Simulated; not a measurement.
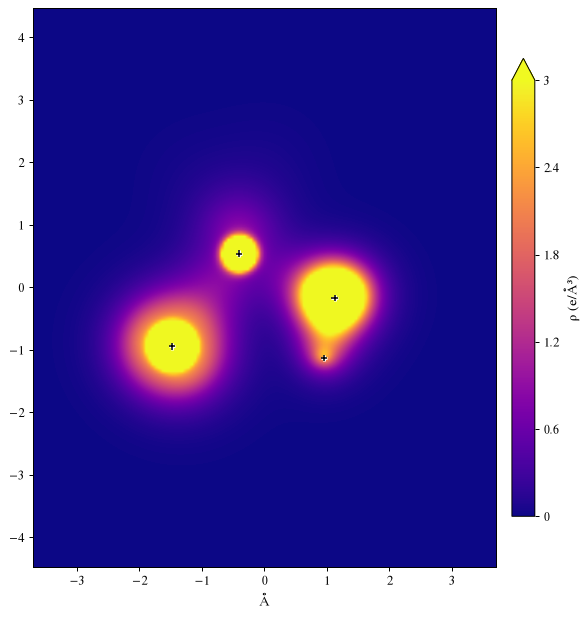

The total electron density on a plane through atoms (crosses mark nuclei in the plane).

Level of theory: RKS PBE0-D4/def2-TZVPP.

Candidates:
A. CH$_{5}$BCl$_{2}$O
B. H$_{6}$OSi$_{2}$···HCl
C. BClF$_{2}$···SiH$_{4}$

**Which system is this?**

Candidate A: CH$_{5}$BCl$_{2}$O on the plane of atoms B1, O6 and H10, which holds B, Cl, O and H. B–O (1.68 Å): the density is about 0.97 e/Å³ at the midpoint. B–Cl (1.84 Å): ρ is about 1.2 e/Å³ halfway, with its minimum of 0.86 e/Å³ about 0.6 Å from B.

Time and hardware: 3 timed runs behind this (PBE0-D4/def2-TZVPP; inputs of 9 to 11 atoms) needed 5 to 10 s of wall time each, on 4 threads of Intel Xeon at 2.5 GHz. The hosts were shared with other jobs. The program was a development build.
